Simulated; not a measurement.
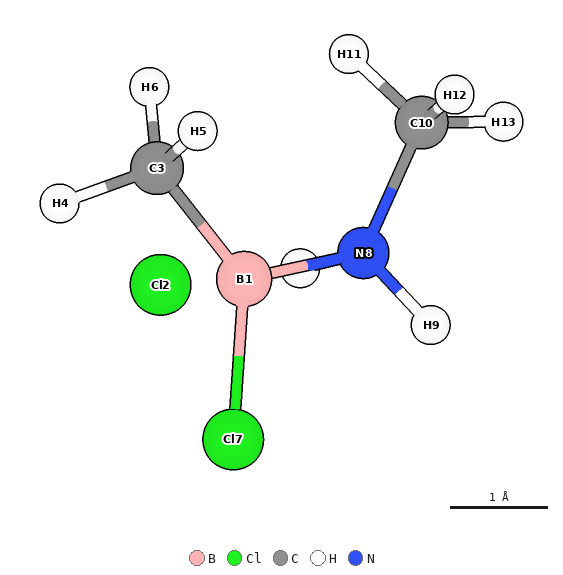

**Figure 1.** The input geometry (ball-and-stick view, seen at a tilt; atoms are numbered from 1 in the order of the input). Bond lengths as drawn: B–C 1.56 Å, B–Cl 1.77 Å, B–N 1.53 Å, C–H 1.10 to 1.11 Å, C–N 1.49 Å and H–N 1.03 to 1.22 Å.

# Molecular dynamics, with input and output: C$_{2}$H$_{8}$BCl$_{2}$N (part 1 of 3)

- system: C$_{2}$H$_{8}$BCl$_{2}$N
- method: RKS revPBE-D4/6-31G*

It belongs to a series of runs on one base structure; here: dynamics from the highest image of the converged band. Figures and captions count atoms from 1; the log counts them from 0 in places.

Log
```
Engine: dft, x86_64-unknown-linux-gnu
Functional definition: revPBE
  parameter kappa = 1.245
  parameter beta = 0.06672455060314922
  exchange = pbe_x(kappa = kappa, mu = beta*pi^2/3)
  correlation = pbe_c(beta = beta)
1469 factors; their error is unknown
mean field evaluation 1: about -29402.3663 eV, gradient 6.3e1 eV
mean field evaluation 2: about -29392.9101 eV, gradient 8.7e1 eV
mean field evaluation 4: about -29411.2833 eV, gradient 5.1e0 eV
mean field evaluation 8: about -29411.3495 eV, gradient 7.7e-2 eV
mean field evaluation 16: about -29411.2658 eV, gradient 5.2e-4 eV
mean field -29411.26581846 eV, -1080.8440831563 hartree, gradient 2.0e-5 eV, S^2 0.000000; 0 other end points of the search recorded, 0 dependent functions left out
the calculation of the forces begins
reference -29411.26585421 eV, -1080.8440844702 hartree; 33, 33 occupied and 81, 81 virtual orbitals, 1469 factors
md step     0: t =     0.00 fs  T =   100.0 K  F+E_penalty+E_count = -29412.33199380 eV  E_kin = 0.155112 eV  conserved = -29412.17688180 eV  (28 SCF iters)
these checks for a lower state are left out or cut short: starts, cluster_reference, orbital_swaps, neighbouring_geometries, increment
1469 factors; their error is unknown
mean field -29411.26280680 eV, -1080.8439724800 hartree, gradient 8.1e-6 eV, S^2 0.000000; 0 other end points of the search recorded, 0 dependent functions left out
the calculation of the forces begins
reference -29411.26284256 eV, -1080.8439737941 hartree; 33, 33 occupied and 81, 81 virtual orbitals, 1469 factors
md step     1: t =     0.50 fs  T =    98.5 K  F+E_penalty+E_count = -29412.32962344 eV  E_kin = 0.152763 eV  conserved = -29412.17686075 eV  (32 SCF iters, 3 dispersion substeps)
[... from here on the SCF iterations and repeated set-up lines of each step are left out, up to the last step ...]
md step     2: t =     1.00 fs  T =    94.2 K  F+E_penalty+E_count = -29412.32289896 eV  E_kin = 0.146103 eV  conserved = -29412.17679557 eV  (32 SCF iters, 3 dispersion substeps)
md step     3: t =     1.50 fs  T =    87.8 K  F+E_penalty+E_count = -29412.31285625 eV  E_kin = 0.136153 eV  conserved = -29412.17670327 eV  (32 SCF iters, 3 dispersion substeps)
md step     4: t =     2.00 fs  T =    80.2 K  F+E_penalty+E_count = -29412.30095279 eV  E_kin = 0.124344 eV  conserved = -29412.17660863 eV  (32 SCF iters, 3 dispersion substeps)
md step     5: t =     2.50 fs  T =    72.3 K  F+E_penalty+E_count = -29412.28868157 eV  E_kin = 0.112146 eV  conserved = -29412.17653562 eV  (32 SCF iters, 3 dispersion substeps)
md step     6: t =     3.00 fs  T =    64.9 K  F+E_penalty+E_count = -29412.27719999 eV  E_kin = 0.100701 eV  conserved = -29412.17649852 eV  (31 SCF iters, 3 dispersion substeps)
md step     7: t =     3.50 fs  T =    58.4 K  F+E_penalty+E_count = -29412.26710739 eV  E_kin = 0.090610 eV  conserved = -29412.17649703 eV  (32 SCF iters, 3 dispersion substeps)
md step     8: t =     4.00 fs  T =    52.8 K  F+E_penalty+E_count = -29412.25844594 eV  E_kin = 0.081928 eV  conserved = -29412.17651805 eV  (32 SCF iters, 3 dispersion substeps)
md step     9: t =     4.50 fs  T =    47.9 K  F+E_penalty+E_count = -29412.25090276 eV  E_kin = 0.074361 eV  conserved = -29412.17654184 eV  (31 SCF iters, 3 dispersion substeps)
md step    10: t =     5.00 fs  T =    43.6 K  F+E_penalty+E_count = -29412.24411439 eV  E_kin = 0.067564 eV  conserved = -29412.17655067 eV  (31 SCF iters, 3 dispersion substeps)
md step    11: t =     5.50 fs  T =    39.6 K  F+E_penalty+E_count = -29412.23794477 eV  E_kin = 0.061410 eV  conserved = -29412.17653521 eV  (31 SCF iters, 3 dispersion substeps)
md step    12: t =     6.00 fs  T =    36.2 K  F+E_penalty+E_count = -29412.23263682 eV  E_kin = 0.056141 eV  conserved = -29412.17649608 eV  (31 SCF iters, 3 dispersion substeps)
md step    13: t =     6.50 fs  T =    33.8 K  F+E_penalty+E_count = -29412.22879948 eV  E_kin = 0.052355 eV  conserved = -29412.17644427 eV  (31 SCF iters, 3 dispersion substeps)
md step    14: t =     7.00 fs  T =    32.8 K  F+E_penalty+E_count = -29412.22724054 eV  E_kin = 0.050844 eV  conserved = -29412.17639634 eV  (31 SCF iters, 3 dispersion substeps)
md step    15: t =     7.50 fs  T =    33.7 K  F+E_penalty+E_count = -29412.22870601 eV  E_kin = 0.052336 eV  conserved = -29412.17637009 eV  (31 SCF iters, 3 dispersion substeps)
md step    16: t =     8.00 fs  T =    36.9 K  F+E_penalty+E_count = -29412.23360137 eV  E_kin = 0.057223 eV  conserved = -29412.17637882 eV  (31 SCF iters, 3 dispersion substeps)
md step    17: t =     8.50 fs  T =    42.1 K  F+E_penalty+E_count = -29412.24177983 eV  E_kin = 0.065352 eV  conserved = -29412.17642798 eV  (30 SCF iters, 3 dispersion substeps)
md step    18: t =     9.00 fs  T =    49.0 K  F+E_penalty+E_count = -29412.25246190 eV  E_kin = 0.075950 eV  conserved = -29412.17651162 eV  (31 SCF iters, 3 dispersion substeps)
md step    19: t =     9.50 fs  T =    56.5 K  F+E_penalty+E_count = -29412.26432671 eV  E_kin = 0.087712 eV  conserved = -29412.17661428 eV  (31 SCF iters, 3 dispersion substeps)
md step    20: t =    10.00 fs  T =    63.9 K  F+E_penalty+E_count = -29412.27575931 eV  E_kin = 0.099046 eV  conserved = -29412.17671380 eV  (31 SCF iters, 3 dispersion substeps)
md step    21: t =    10.50 fs  T =    69.9 K  F+E_penalty+E_count = -29412.28519890 eV  E_kin = 0.108411 eV  conserved = -29412.17678774 eV  (31 SCF iters, 3 dispersion substeps)
md step    22: t =    11.00 fs  T =    73.9 K  F+E_penalty+E_count = -29412.29149121 eV  E_kin = 0.114672 eV  conserved = -29412.17681930 eV  (31 SCF iters, 3 dispersion substeps)
md step    23: t =    11.50 fs  T =    75.6 K  F+E_penalty+E_count = -29412.29414435 eV  E_kin = 0.117340 eV  conserved = -29412.17680419 eV  (31 SCF iters, 3 dispersion substeps)
md step    24: t =    12.00 fs  T =    75.2 K  F+E_penalty+E_count = -29412.29339948 eV  E_kin = 0.116648 eV  conserved = -29412.17675099 eV  (31 SCF iters, 3 dispersion substeps)
md step    25: t =    12.50 fs  T =    73.1 K  F+E_penalty+E_count = -29412.29009129 eV  E_kin = 0.113412 eV  conserved = -29412.17667967 eV  (31 SCF iters, 3 dispersion substeps)
md step    26: t =    13.00 fs  T =    70.1 K  F+E_penalty+E_count = -29412.28533565 eV  E_kin = 0.108721 eV  conserved = -29412.17661462 eV  (31 SCF iters, 3 dispersion substeps)
md step    27: t =    13.50 fs  T =    66.8 K  F+E_penalty+E_count = -29412.28015301 eV  E_kin = 0.103578 eV  conserved = -29412.17657479 eV  (31 SCF iters, 3 dispersion substeps)
md step    28: t =    14.00 fs  T =    63.6 K  F+E_penalty+E_count = -29412.27516969 eV  E_kin = 0.098602 eV  conserved = -29412.17656785 eV  (31 SCF iters, 3 dispersion substeps)
md step    29: t =    14.50 fs  T =    60.5 K  F+E_penalty+E_count = -29412.27050149 eV  E_kin = 0.093914 eV  conserved = -29412.17658716 eV  (31 SCF iters, 3 dispersion substeps)
md step    30: t =    15.00 fs  T =    57.5 K  F+E_penalty+E_count = -29412.26585291 eV  E_kin = 0.089237 eV  conserved = -29412.17661624 eV  (31 SCF iters, 3 dispersion substeps)
md step    31: t =    15.50 fs  T =    54.2 K  F+E_penalty+E_count = -29412.26076973 eV  E_kin = 0.084133 eV  conserved = -29412.17663644 eV  (31 SCF iters, 3 dispersion substeps)
md step    32: t =    16.00 fs  T =    50.5 K  F+E_penalty+E_count = -29412.25493154 eV  E_kin = 0.078298 eV  conserved = -29412.17663377 eV  (31 SCF iters, 3 dispersion substeps)
md step    33: t =    16.50 fs  T =    46.3 K  F+E_penalty+E_count = -29412.24837373 eV  E_kin = 0.071771 eV  conserved = -29412.17660303 eV  (31 SCF iters, 3 dispersion substeps)
md step    34: t =    17.00 fs  T =    41.9 K  F+E_penalty+E_count = -29412.24157113 eV  E_kin = 0.065022 eV  conserved = -29412.17654897 eV  (31 SCF iters, 3 dispersion substeps)
md step    35: t =    17.50 fs  T =    38.0 K  F+E_penalty+E_count = -29412.23536681 eV  E_kin = 0.058883 eV  conserved = -29412.17648418 eV  (30 SCF iters, 3 dispersion substeps)
md step    36: t =    18.00 fs  T =    35.0 K  F+E_penalty+E_count = -29412.23077500 eV  E_kin = 0.054349 eV  conserved = -29412.17642566 eV  (30 SCF iters, 3 dispersion substeps)
md step    37: t =    18.50 fs  T =    33.7 K  F+E_penalty+E_count = -29412.22871345 eV  E_kin = 0.052323 eV  conserved = -29412.17639005 eV  (30 SCF iters, 3 dispersion substeps)
md step    38: t =    19.00 fs  T =    34.4 K  F+E_penalty+E_count = -29412.22973782 eV  E_kin = 0.053348 eV  conserved = -29412.17638972 eV  (31 SCF iters, 3 dispersion substeps)
md step    39: t =    19.50 fs  T =    37.0 K  F+E_penalty+E_count = -29412.23384962 eV  E_kin = 0.057422 eV  conserved = -29412.17642803 eV  (31 SCF iters, 3 dispersion substeps)
md step    40: t =    20.00 fs  T =    41.2 K  F+E_penalty+E_count = -29412.24044133 eV  E_kin = 0.063943 eV  conserved = -29412.17649844 eV  (31 SCF iters, 3 dispersion substeps)
md step    41: t =    20.50 fs  T =    46.3 K  F+E_penalty+E_count = -29412.24840350 eV  E_kin = 0.071819 eV  conserved = -29412.17658499 eV  (30 SCF iters, 3 dispersion substeps)
md step    42: t =    21.00 fs  T =    51.4 K  F+E_penalty+E_count = -29412.25637711 eV  E_kin = 0.079711 eV  conserved = -29412.17666629 eV  (31 SCF iters, 3 dispersion substeps)
md step    43: t =    21.50 fs  T =    55.7 K  F+E_penalty+E_count = -29412.26308679 eV  E_kin = 0.086364 eV  conserved = -29412.17672231 eV  (31 SCF iters, 3 dispersion substeps)
md step    44: t =    22.00 fs  T =    58.6 K  F+E_penalty+E_count = -29412.26765583 eV  E_kin = 0.090916 eV  conserved = -29412.17674009 eV  (30 SCF iters, 3 dispersion substeps)
md step    45: t =    22.50 fs  T =    60.0 K  F+E_penalty+E_count = -29412.26980653 eV  E_kin = 0.093088 eV  conserved = -29412.17671846 eV  (30 SCF iters, 3 dispersion substeps)
md step    46: t =    23.00 fs  T =    60.1 K  F+E_penalty+E_count = -29412.26987568 eV  E_kin = 0.093207 eV  conserved = -29412.17666898 eV  (30 SCF iters, 3 dispersion substeps)
md step    47: t =    23.50 fs  T =    59.3 K  F+E_penalty+E_count = -29412.26863410 eV  E_kin = 0.092022 eV  conserved = -29412.17661175 eV  (31 SCF iters, 3 dispersion substeps)
md step    48: t =    24.00 fs  T =    58.3 K  F+E_penalty+E_count = -29412.26697181 eV  E_kin = 0.090403 eV  conserved = -29412.17656862 eV  (30 SCF iters, 3 dispersion substeps)
md step    49: t =    24.50 fs  T =    57.4 K  F+E_penalty+E_count = -29412.26556229 eV  E_kin = 0.089008 eV  conserved = -29412.17655399 eV  (31 SCF iters, 3 dispersion substeps)
md step    50: t =    25.00 fs  T =    56.8 K  F+E_penalty+E_count = -29412.26463637 eV  E_kin = 0.088066 eV  conserved = -29412.17657000 eV  (31 SCF iters, 3 dispersion substeps)
md step    51: t =    25.50 fs  T =    56.3 K  F+E_penalty+E_count = -29412.26394652 eV  E_kin = 0.087340 eV  conserved = -29412.17660661 eV  (30 SCF iters, 3 dispersion substeps)
md step    52: t =    26.00 fs  T =    55.6 K  F+E_penalty+E_count = -29412.26292232 eV  E_kin = 0.086276 eV  conserved = -29412.17664627 eV  (30 SCF iters, 3 dispersion substeps)
md step    53: t =    26.50 fs  T =    54.3 K  F+E_penalty+E_count = -29412.26094251 eV  E_kin = 0.084271 eV  conserved = -29412.17667118 eV  (31 SCF iters, 3 dispersion substeps)
md step    54: t =    27.00 fs  T =    52.2 K  F+E_penalty+E_count = -29412.25761331 eV  E_kin = 0.080944 eV  conserved = -29412.17666958 eV  (31 SCF iters, 3 dispersion substeps)
md step    55: t =    27.50 fs  T =    49.2 K  F+E_penalty+E_count = -29412.25295683 eV  E_kin = 0.076319 eV  conserved = -29412.17663828 eV  (31 SCF iters, 3 dispersion substeps)
md step    56: t =    28.00 fs  T =    45.7 K  F+E_penalty+E_count = -29412.24746042 eV  E_kin = 0.070877 eV  conserved = -29412.17658380 eV  (31 SCF iters, 3 dispersion substeps)
md step    57: t =    28.50 fs  T =    42.2 K  F+E_penalty+E_count = -29412.24197867 eV  E_kin = 0.065459 eV  conserved = -29412.17651946 eV  (30 SCF iters, 3 dispersion substeps)
md step    58: t =    29.00 fs  T =    39.4 K  F+E_penalty+E_count = -29412.23752278 eV  E_kin = 0.061061 eV  conserved = -29412.17646207 eV  (31 SCF iters, 3 dispersion substeps)
md step    59: t =    29.50 fs  T =    37.8 K  F+E_penalty+E_count = -29412.23499214 eV  E_kin = 0.058564 eV  conserved = -29412.17642822 eV  (31 SCF iters, 3 dispersion substeps)
md step    60: t =    30.00 fs  T =    37.7 K  F+E_penalty+E_count = -29412.23491629 eV  E_kin = 0.058487 eV  conserved = -29412.17642883 eV  (30 SCF iters, 3 dispersion substeps)
md step    61: t =    30.50 fs  T =    39.2 K  F+E_penalty+E_count = -29412.23728262 eV  E_kin = 0.060817 eV  conserved = -29412.17646604 eV  (31 SCF iters, 3 dispersion substeps)
md step    62: t =    31.00 fs  T =    41.9 K  F+E_penalty+E_count = -29412.24150512 eV  E_kin = 0.064974 eV  conserved = -29412.17653142 eV  (30 SCF iters, 3 dispersion substeps)
md step    63: t =    31.50 fs  T =    45.1 K  F+E_penalty+E_count = -29412.24655757 eV  E_kin = 0.069949 eV  conserved = -29412.17660811 eV  (31 SCF iters, 3 dispersion substeps)
md step    64: t =    32.00 fs  T =    48.1 K  F+E_penalty+E_count = -29412.25124236 eV  E_kin = 0.074567 eV  conserved = -29412.17667510 eV  (31 SCF iters, 3 dispersion substeps)
md step    65: t =    32.50 fs  T =    50.2 K  F+E_penalty+E_count = -29412.25452042 eV  E_kin = 0.077807 eV  conserved = -29412.17671339 eV  (31 SCF iters, 3 dispersion substeps)
md step    66: t =    33.00 fs  T =    51.0 K  F+E_penalty+E_count = -29412.25580071 eV  E_kin = 0.079087 eV  conserved = -29412.17671365 eV  (32 SCF iters, 3 dispersion substeps)
md step    67: t =    33.50 fs  T =    50.5 K  F+E_penalty+E_count = -29412.25508686 eV  E_kin = 0.078408 eV  conserved = -29412.17667881 eV  (31 SCF iters, 3 dispersion substeps)
md step    68: t =    34.00 fs  T =    49.2 K  F+E_penalty+E_count = -29412.25292827 eV  E_kin = 0.076305 eV  conserved = -29412.17662360 eV  (31 SCF iters, 3 dispersion substeps)
md step    69: t =    34.50 fs  T =    47.5 K  F+E_penalty+E_count = -29412.25018718 eV  E_kin = 0.073617 eV  conserved = -29412.17656994 eV  (31 SCF iters, 3 dispersion substeps)
md step    70: t =    35.00 fs  T =    45.9 K  F+E_penalty+E_count = -29412.24770412 eV  E_kin = 0.071167 eV  conserved = -29412.17653720 eV  (32 SCF iters, 3 dispersion substeps)
md step    71: t =    35.50 fs  T =    44.8 K  F+E_penalty+E_count = -29412.24599499 eV  E_kin = 0.069460 eV  conserved = -29412.17653537 eV  (32 SCF iters, 3 dispersion substeps)
md step    72: t =    36.00 fs  T =    44.2 K  F+E_penalty+E_count = -29412.24509475 eV  E_kin = 0.068533 eV  conserved = -29412.17656146 eV  (31 SCF iters, 3 dispersion substeps)
md step    73: t =    36.50 fs  T =    43.8 K  F+E_penalty+E_count = -29412.24460068 eV  E_kin = 0.067999 eV  conserved = -29412.17660178 eV  (31 SCF iters, 3 dispersion substeps)
md step    74: t =    37.00 fs  T =    43.4 K  F+E_penalty+E_count = -29412.24388174 eV  E_kin = 0.067243 eV  conserved = -29412.17663877 eV  (31 SCF iters, 3 dispersion substeps)
md step    75: t =    37.50 fs  T =    42.4 K  F+E_penalty+E_count = -29412.24235605 eV  E_kin = 0.065699 eV  conserved = -29412.17665670 eV  (30 SCF iters, 3 dispersion substeps)
md step    76: t =    38.00 fs  T =    40.7 K  F+E_penalty+E_count = -29412.23973441 eV  E_kin = 0.063087 eV  conserved = -29412.17664768 eV  (31 SCF iters, 3 dispersion substeps)
md step    77: t =    38.50 fs  T =    38.4 K  F+E_penalty+E_count = -29412.23615120 eV  E_kin = 0.059539 eV  conserved = -29412.17661229 eV  (30 SCF iters, 3 dispersion substeps)
md step    78: t =    39.00 fs  T =    35.8 K  F+E_penalty+E_count = -29412.23215933 eV  E_kin = 0.055601 eV  conserved = -29412.17655868 eV  (31 SCF iters, 3 dispersion substeps)
md step    79: t =    39.50 fs  T =    33.6 K  F+E_penalty+E_count = -29412.22860148 eV  E_kin = 0.052101 eV  conserved = -29412.17650038 eV  (31 SCF iters, 3 dispersion substeps)
md step    80: t =    40.00 fs  T =    32.2 K  F+E_penalty+E_count = -29412.22639567 eV  E_kin = 0.049943 eV  conserved = -29412.17645313 eV  (31 SCF iters, 3 dispersion substeps)
md step    81: t =    40.50 fs  T =    32.1 K  F+E_penalty+E_count = -29412.22628738 eV  E_kin = 0.049857 eV  conserved = -29412.17643068 eV  (31 SCF iters, 3 dispersion substeps)
md step    82: t =    41.00 fs  T =    33.6 K  F+E_penalty+E_count = -29412.22863132 eV  E_kin = 0.052190 eV  conserved = -29412.17644130 eV  (31 SCF iters, 3 dispersion substeps)
md step    83: t =    41.50 fs  T =    36.6 K  F+E_penalty+E_count = -29412.23326259 eV  E_kin = 0.056778 eV  conserved = -29412.17648434 eV  (31 SCF iters, 3 dispersion substeps)
md step    84: t =    42.00 fs  T =    40.6 K  F+E_penalty+E_count = -29412.23950573 eV  E_kin = 0.062956 eV  conserved = -29412.17655004 eV  (31 SCF iters, 3 dispersion substeps)
md step    85: t =    42.50 fs  T =    44.9 K  F+E_penalty+E_count = -29412.24633143 eV  E_kin = 0.069710 eV  conserved = -29412.17662137 eV  (30 SCF iters, 3 dispersion substeps)
md step    86: t =    43.00 fs  T =    49.0 K  F+E_penalty+E_count = -29412.25262619 eV  E_kin = 0.075947 eV  conserved = -29412.17667877 eV  (31 SCF iters, 3 dispersion substeps)
md step    87: t =    43.50 fs  T =    52.1 K  F+E_penalty+E_count = -29412.25749639 eV  E_kin = 0.080790 eV  conserved = -29412.17670676 eV  (30 SCF iters, 3 dispersion substeps)
md step    88: t =    44.00 fs  T =    54.0 K  F+E_penalty+E_count = -29412.26050630 eV  E_kin = 0.083806 eV  conserved = -29412.17669990 eV  (31 SCF iters, 3 dispersion substeps)
md step    89: t =    44.50 fs  T =    54.9 K  F+E_penalty+E_count = -29412.26176335 eV  E_kin = 0.085099 eV  conserved = -29412.17666451 eV  (31 SCF iters, 3 dispersion substeps)
md step    90: t =    45.00 fs  T =    54.9 K  F+E_penalty+E_count = -29412.26181810 eV  E_kin = 0.085201 eV  conserved = -29412.17661688 eV  (31 SCF iters, 3 dispersion substeps)
md step    91: t =    45.50 fs  T =    54.7 K  F+E_penalty+E_count = -29412.26141262 eV  E_kin = 0.084836 eV  conserved = -29412.17657651 eV  (31 SCF iters, 3 dispersion substeps)
md step    92: t =    46.00 fs  T =    54.6 K  F+E_penalty+E_count = -29412.26117709 eV  E_kin = 0.084618 eV  conserved = -29412.17655866 eV  (31 SCF iters, 3 dispersion substeps)
md step    93: t =    46.50 fs  T =    54.7 K  F+E_penalty+E_count = -29412.26139405 eV  E_kin = 0.084826 eV  conserved = -29412.17656807 eV  (31 SCF iters, 3 dispersion substeps)
md step    94: t =    47.00 fs  T =    55.0 K  F+E_penalty+E_count = -29412.26192131 eV  E_kin = 0.085323 eV  conserved = -29412.17659839 eV  (31 SCF iters, 3 dispersion substeps)
md step    95: t =    47.50 fs  T =    55.2 K  F+E_penalty+E_count = -29412.26228924 eV  E_kin = 0.085654 eV  conserved = -29412.17663538 eV  (31 SCF iters, 3 dispersion substeps)
md step    96: t =    48.00 fs  T =    55.0 K  F+E_penalty+E_count = -29412.26191908 eV  E_kin = 0.085256 eV  conserved = -29412.17666349 eV  (31 SCF iters, 3 dispersion substeps)
md step    97: t =    48.50 fs  T =    54.0 K  F+E_penalty+E_count = -29412.26036705 eV  E_kin = 0.083696 eV  conserved = -29412.17667090 eV  (30 SCF iters, 3 dispersion substeps)
md step    98: t =    49.00 fs  T =    52.1 K  F+E_penalty+E_count = -29412.25751100 eV  E_kin = 0.080858 eV  conserved = -29412.17665307 eV  (30 SCF iters, 3 dispersion substeps)
md step    99: t =    49.50 fs  T =    49.7 K  F+E_penalty+E_count = -29412.25362734 eV  E_kin = 0.077015 eV  conserved = -29412.17661242 eV  (31 SCF iters, 3 dispersion substeps)
md step   100: t =    50.00 fs  T =    46.9 K  F+E_penalty+E_count = -29412.24935205 eV  E_kin = 0.072794 eV  conserved = -29412.17655814 eV  (31 SCF iters, 3 dispersion substeps)
md step   101: t =    50.50 fs  T =    44.5 K  F+E_penalty+E_count = -29412.24553965 eV  E_kin = 0.069037 eV  conserved = -29412.17650283 eV  (30 SCF iters, 3 dispersion substeps)
md step   102: t =    51.00 fs  T =    42.9 K  F+E_penalty+E_count = -29412.24305972 eV  E_kin = 0.066599 eV  conserved = -29412.17646050 eV  (31 SCF iters, 3 dispersion substeps)
md step   103: t =    51.50 fs  T =    42.6 K  F+E_penalty+E_count = -29412.24257461 eV  E_kin = 0.066131 eV  conserved = -29412.17644328 eV  (31 SCF iters, 3 dispersion substeps)
md step   104: t =    52.00 fs  T =    43.8 K  F+E_penalty+E_count = -29412.24435226 eV  E_kin = 0.067895 eV  conserved = -29412.17645728 eV  (31 SCF iters, 3 dispersion substeps)
md step   105: t =    52.50 fs  T =    46.2 K  F+E_penalty+E_count = -29412.24817095 eV  E_kin = 0.071671 eV  conserved = -29412.17650038 eV  (31 SCF iters, 3 dispersion substeps)
md step   106: t =    53.00 fs  T =    49.5 K  F+E_penalty+E_count = -29412.25335354 eV  E_kin = 0.076791 eV  conserved = -29412.17656205 eV  (30 SCF iters, 3 dispersion substeps)
md step   107: t =    53.50 fs  T =    53.1 K  F+E_penalty+E_count = -29412.25893588 eV  E_kin = 0.082310 eV  conserved = -29412.17662558 eV  (30 SCF iters, 3 dispersion substeps)
md step   108: t =    54.00 fs  T =    56.3 K  F+E_penalty+E_count = -29412.26392909 eV  E_kin = 0.087256 eV  conserved = -29412.17667330 eV  (30 SCF iters, 3 dispersion substeps)
md step   109: t =    54.50 fs  T =    58.6 K  F+E_penalty+E_count = -29412.26759406 eV  E_kin = 0.090902 eV  conserved = -29412.17669250 eV  (30 SCF iters, 3 dispersion substeps)
```

Time and hardware: the revPBE-D4/6-31G* dynamics run behind this (14 atoms in its input) took 3.7 min of wall time on 4 threads of Intel Xeon Platinum 8488C (Sapphire Rapids), with a peak memory of 0.19 GiB. The command was `dft run input.yaml --threads 4 --pin off --max-ram 5120MiB --backend cpu --events-out ev --progress --plain --runs-dir out`. The host was shared, so the time is rough. The program was a development build.
